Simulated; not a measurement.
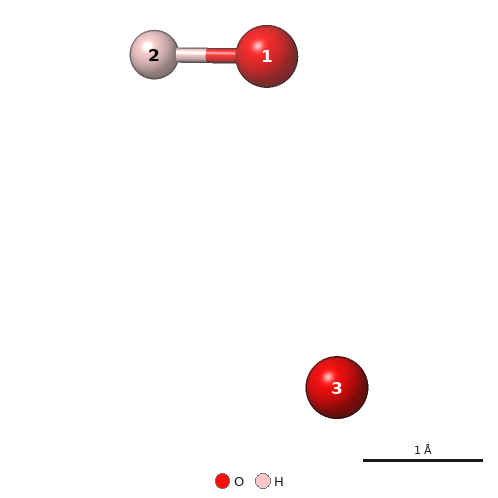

Source: calculation with the program.

Orthographic view. Depth is shown by fading: the farther an atom, the more it takes the colour of the background. Charge 0, doublet. Geometry: a fixed input geometry, not necessarily a minimum.

List all interatomic distances (Å) as a matrix.

```
atom    O1    H2    O3
  O1  0.00            
  H2  0.97  0.00      
  O3  2.89  3.26  0.00
```
